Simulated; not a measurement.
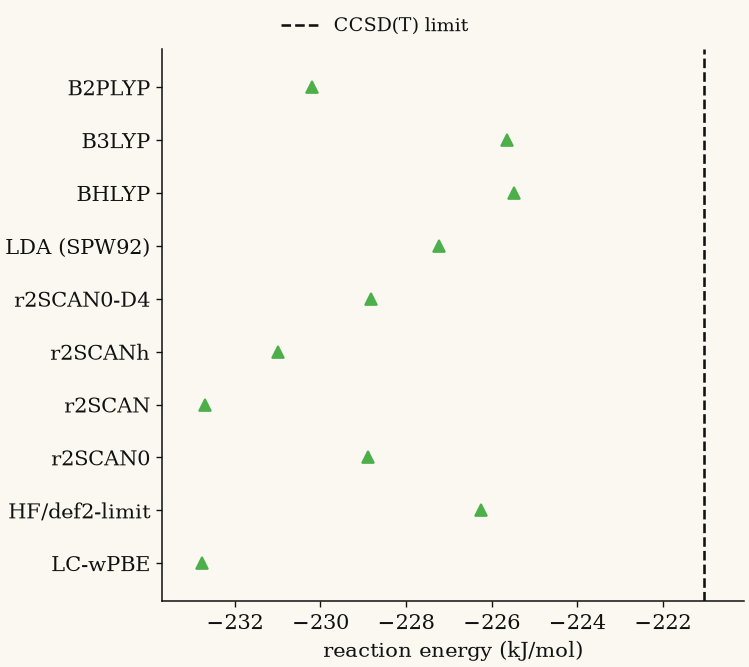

Electronic reaction energy of CH₆O₃Ti ([CH3][Ti]([OH])([OH])[OH]) + CH₄F₂Si (FC(F)[SiH3]) → TiH₃O₃F ([OH][Ti]([OH])([OH])[F]) + C₂H₇FSi (CC(F)[SiH3]) (SMILES in brackets) at several levels (functionals in def2-TZVPP unless a basis is named), isolated molecules at PBE0-D4 triple-zeta geometries, minima by their frequencies, no zero-point or thermal terms. The line is frozen-core CCSD(T) at the basis limit (MP2 extrapolated from triple and quadruple zeta, plus CCSD(T) less MP2 in a smaller set). B2PLYP holds a correlation term that converges slowly with the basis, so part of the distance to the limit is basis error. No dispersion term is added to B2PLYP, B3LYP, BHLYP, r2SCANh, r2SCAN, r2SCAN0 and LC-wPBE. The limit lies 4.2 kJ/mol from CCSD(T)/def2-TZVPP, so the line itself is uncertain by a part of that.

> What range do the values span, the line included?

From −232.8 kJ/mol (LC-wPBE) to −221.0 kJ/mol (CCSD(T) limit).

> Which level comes closest to the line (CCSD(T) limit), and which misses most?

Closest BHLYP (−225.5 kJ/mol), against −221.0 kJ/mol; farthest LC-wPBE (−232.8 kJ/mol).

Known limits of this run: no scalar relativity up to krypton; outer-core shells are correlated without core-valence functions, which makes the correlated values less sure.
